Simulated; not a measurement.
## TbC$_{2}$: single-point calculation

- system: TbC$_{2}$ (C2/m, 3 atoms in the cell)
- method: DFT PBE, scalar-relativistic, plane waves, PAW

The run did not end well. It belongs to a series of runs on one base structure; here: strain e4 = -0.01, atoms carried along. Figures and captions count atoms from 1; the log counts them from 0 in places.

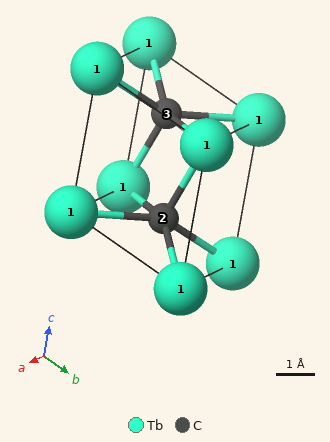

Figure 1. The structure as given in the input (ball-and-stick view of the reduced cell, seen slightly off an axis; atoms are numbered from 1 in the order of the input).

Input file:
```yaml
crystal:
  lattice:
    - [-1.8434864995, 1.8279297644, 3.1021295898]
    - [1.8434864995, -1.8590432346, 3.1205644548]
    - [1.8434864995, 1.8590432346, -3.1205644548]
  atoms:
    - { symbol: Tb, position: [0.0, 0.0, 0.0], spin: 6.35 }
    - { symbol: C, position: [0.3954757984, 0.3954757984, 0.0] }
    - { symbol: C, position: [0.6045242016, 0.6045242016, 0.0] }
basis:
  ecutwfc: 420
  ecutrho_ratio: 4
kpoints:
  mp_grid: { grid: [12, 12, 12] }
hamiltonian:
  xc: pbe
scf:
  occupations: { method: gaussian, width: 0.05 }
output:
  forces: true
  stress: true
  eigenvalues: true
  populations: true
magnetization:
  spin_polarized: true
```

Launched with:
```bash
dft run input.yaml --threads 2 --pin off --max-ram 2662MiB --backend cpu --events-out ev --progress --plain --runs-dir out
```

Output:
```
Warning: where this run starts from atoms, the 4f shell of Tb (site 0, from 0) starts with a moment of 5.55 μB, by Hund's first rule and in the place of the 6.35 μB that the deck gives it, the electrons of either spin spread evenly over its orbitals. The first iterations hold it so, then one of them chooses the order of the orbitals in the run's own bands; that SCF has its whole band count from the start. To start from spheres of the given moment, with no order chosen, type scf.initial_density.shell_occupations: []
Tb: projections on atomic orbitals take those of the free atom [Kr 4d10] 4f9 5s2 5p6 5d0 6s2, of charge +0.00 (hamiltonian.pseudopotentials.projection_atoms); the dataset's partial waves leave at most 4.5e-4 of an orbital's norm unspanned inside its sphere
Engine: dft, aarch64-unknown-linux-gnu
Pseudopotentials: kind: paw
Pseudopotential: Tb, paw, valence charge 19, recommended cutoff 420 eV (normal), Tb.paw
Pseudopotential: C, paw, valence charge 4, recommended cutoff 420 eV (normal), C.paw
Functional definition: PBE
  parameter kappa = 0.804
  parameter beta = 0.06672455060314922
  exchange = pbe_x(kappa = kappa, mu = beta*pi^2/3)
  correlation = pbe_c(beta = beta)
Crystal: 3 atoms, lattice volume = 42.294 Å³
Basis set: ecut = 420 eV, 827 PW (Γ), exchange–correlation on 60×60×60 points (8 copies of the dense FFT grid, shifted against one another)
Bands: 21, of which v1, the nominal top of the filled ones, is band 14 counted from 1 (13 counted from 0)
Symmetry: 4 space group operations
Space group: C2/m (ITA 12), of the structure as read, at distance tolerance 3.5e-5 Å
Magnetic group: BNS 12.58 (UNI 65), of the structure as read, at distance tolerance 3.5e-5 Å
k-points: 476 of 1728
Non-local potential: Tb, projectors of the file, l = 0: 3, l = 1: 2, l = 2: 2, l = 3: 3
Non-local potential: C, projectors of the file, l = 0: 2, l = 1: 2, l = 2: 1
PAW form: soft (Blöchl's): semilocal exchange-correlation on the pseudo side does not see the compensation charge
PAW one-centre angular grid: Tb, 590 points (default); XC on 64 Gauss nodes
PAW one-centre angular grid: C, 110 points (default); XC on 64 Gauss nodes
Initial density: superposition of atomic densities (chi_scale 0.1, normalization cell)
Initial wavefunctions: pseudopotential atomic-orbital guess
Functional: x = pbe(κ = 0.804, μ = 0.2195149727645171), c = pbe(β = 0.06672455060314922)
SCF iter   1: F=—  HF=-10452.213826 eV  |F-HF|=—  |Δ(HF+E_count)|=         —  Δρ=8.03e-2 (↑5.46e-2 ↓8.03e-2)  dr2=9.25e0  dr2_m=2.94e-1  M=5.651 μB ∫|m|=5.910 μB  β_m=0.30  ethr=3.10e-3  ⟨swp⟩=5.9  Hψ=94879  notcnv=0  defer=18
preconditioner: auto → Kerker (q_TF=auto, 2.532 Å⁻¹)  [metal: Δε(μ)=0.005 eV  Ē_g=12.308 eV  σ=0.050 eV  W_gap=0.06  n_scr=14 (ndim 8)  ℏωp=28.5 eV  f_vac=0.000  D(μ)=1.29/eV (n_scr^D=10)]
spin=Collinear: Kerker preconditioning applied to the charge; magnetization (m = ρ↑ − ρ↓) channel mixes plain (no charge-response kernel on spin).
SCF iter   2: F=—  HF=-10448.980763 eV  |F-HF|=—  |Δ(HF+E_count)|=    3.23e0  Δρ=5.45e-2 (↑3.90e-2 ↓5.45e-2)  dr2=4.36e0  dr2_m=1.88e-1  M=5.665 μB ∫|m|=5.911 μB  β_m=0.62  ethr=3.10e-3  ⟨swp⟩=3.4  Hψ=46931  notcnv=0  defer=1304
SCF iter   3: F=—  HF=-10447.079357 eV  |F-HF|=—  |Δ(HF+E_count)|=    1.90e0  Δρ=2.29e-2 (↑1.32e-2 ↓2.29e-2)  dr2=5.01e-1  dr2_m=1.16e-2  M=5.733 μB ∫|m|=6.008 μB  β_m=0.53  ethr=3.10e-3  ⟨swp⟩=3.6  Hψ=48095  notcnv=0  defer=1311
SCF iter   4: F=—  HF=-10446.123655 eV  |F-HF|=—  |Δ(HF+E_count)|=   9.56e-1  Δρ=7.98e-3 (↑6.73e-3 ↓7.98e-3)  dr2=5.50e-2  dr2_m=2.93e-3  M=5.735 μB ∫|m|=5.984 μB  β_m=0.77  ethr=1.86e-3  ⟨swp⟩=3.5  Hψ=50089  notcnv=0  defer=1671
SCF iter   5: F=—  HF=-10446.106516 eV  |F-HF|=—  |Δ(HF+E_count)|=   1.71e-2  Δρ=2.34e-3 (↑2.34e-3 ↓1.92e-3)  dr2=9.63e-3  dr2_m=9.55e-5  M=5.736 μB ∫|m|=5.988 μB  β_m=0.88  ethr=2.04e-4  ⟨swp⟩=2.7  Hψ=43601  notcnv=0  defer=1648
SCF iter   6: F=—  HF=-10446.107938 eV  |F-HF|=—  |Δ(HF+E_count)|=         —  Δρ=1.38e-2 (↑4.70e-4 ↓1.38e-2)  dr2=1.78e-2  dr2_m=1.86e-2  M=5.739 μB ∫|m|=5.974 μB  β_m=0.88  ethr=3.57e-5  ⟨swp⟩=2.2  Hψ=33505  notcnv=0  defer=1535
Mixer restart at iter 6: flushing history
iteration 6: the lowest order of the open f orbitals that was found in this iteration's bands is taken; no other order was found there
SCF iter   7: F=—  HF=-10446.180200 eV  |F-HF|=—  |Δ(HF+E_count)|=         —  Δρ=6.85e-3 (↑1.25e-3 ↓6.85e-3)  dr2=1.15e-2  dr2_m=5.90e-3  M=5.717 μB ∫|m|=5.930 μB  β_m=0.88  ethr=3.57e-5  ⟨swp⟩=3.0  Hψ=41182  notcnv=0  defer=1511
Mixer restart at iter 7: flushing history
SCF iter   8: F=—  HF=-10446.183558 eV  |F-HF|=—  |Δ(HF+E_count)|=         —  Δρ=1.44e-3 (↑1.42e-3 ↓1.44e-3)  dr2=1.40e-3  dr2_m=1.71e-4  M=5.728 μB ∫|m|=5.941 μB  β_m=0.88  ethr=3.57e-5  ⟨swp⟩=2.5  Hψ=42647  notcnv=0  defer=1582
```

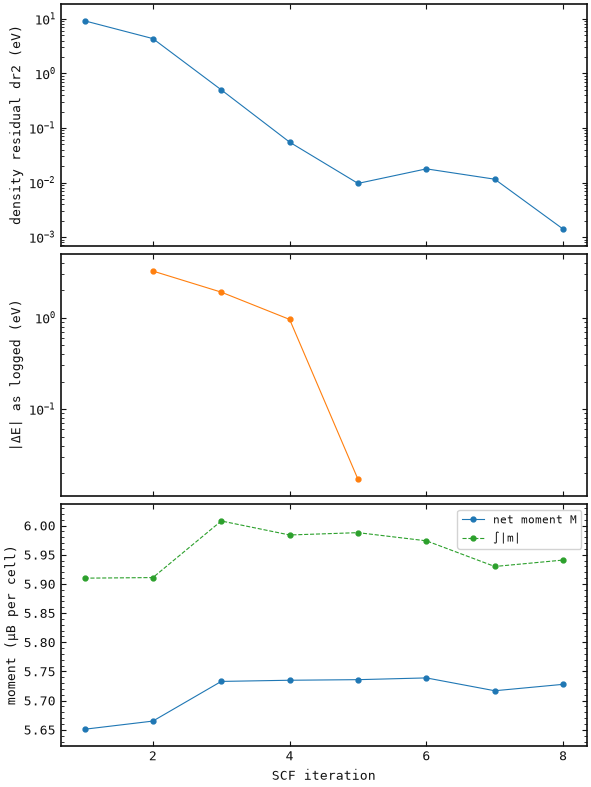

Figure 2. Convergence of the self-consistent field: density residual dr2, size of the energy change and magnetic moment against the SCF iteration. The run ended after 8 iterations. The net moment stays at 5.7 μB per cell.

```
Mixer restart at iter 8: flushing history
Error: SIGTERM received: cancelled by the caller after 8 completed SCF iterations
```

Outcome:

```tsv
quantity	value
outcome	stopped at the time limit
space group (tolerance 0.01 Å)	C2/m (12)
hardware	2 threads of Arm Neoverse V2, 24 GiB of memory available, shared host
wall time	33 s (CPU time 65 s)
peak memory	0.74 GiB
```

Diagnosis:

The run was cut off by its time limit, so the output is incomplete. Warnings of the run: an open shell starts evenly filled, which can trap a high state.
